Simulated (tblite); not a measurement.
## Run report: C₄H₈N₂PSi, geometry relaxation (part 3 of 3)

The same run, continued: C₄H₈N₂PSi, multiplicity 2; GFN2-xTB geometry optimisation, gas phase (tblite 0.8.0). It belongs to a series of runs on one base structure; here: H removed from sp2 C.

Geometry of the input (Å):
```
C  2.7613  1.1186  -0.3989
N  1.7323  0.8347  -0.9182
C  0.7873  0.1991  0.0263
C  0.8194  -0.1695  1.3159
C  -0.5962  -0.7722  1.5232
Si -0.9765  -0.3878  -0.2637
N  -1.0296  -1.6469  -1.3808
P  -2.3375  1.2202  -0.7334
H  3.6829  1.3867  0.0592
H  1.6230  -0.1003  2.0628
H  -1.2277  -0.2468  2.2401
H  -0.6258  -1.8392  1.7693
H  -0.9396  -1.2572  -2.3017
H  -0.1991  -2.2316  -1.2555
H  -1.6848  1.7041  -1.8887
H  -1.7971  2.1969  0.1328
```

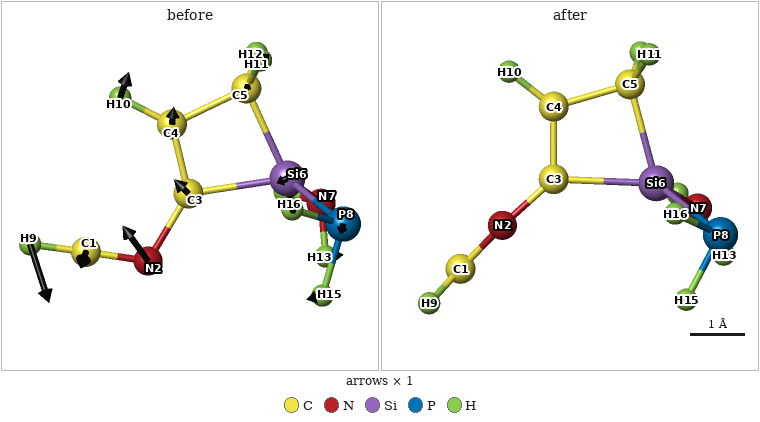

Before (left) and after (right) the relaxation, at one scale (ball-and-stick view, seen at a tilt). The black arrows give the displacements, at true length. Over 109 geometry steps the energy falls by 168.1 kJ/mol. The largest force component goes from 4.2 to 0.007 eV/Å. The atom that moves furthest after the best rigid fit is H9 (1.18 Å). By element the largest moves are H 1.18 Å, N 0.86 Å, C 0.45 Å, Si 0.23 Å, P 0.21 Å. Distances before and after: N2–C3 1.480 → 1.303 Å, Si6–P8 2.158 → 2.248 Å, C5–Si6 1.867 → 1.927 Å, C4–C5 1.552 → 1.499 Å. Among the angles that change: N2–C1–H9 179.2° → 123.0°, C1–N2–C3 112.2° → 153.0°, Si6–N7–H14 108.7° → 120.9°. (Atoms are counted from 1 in the order of the input.)

Key numbers

```json
{"quantity": "outcome", "value": "converged"}
{"quantity": "total energy", "value": "−614.7126 eV"}
{"quantity": "wall time", "value": "0.76 s"}
{"quantity": "peak memory", "value": "0.18 GiB"}
```

Hardware: one thread of Arm Neoverse V2. The host was shared with other jobs.
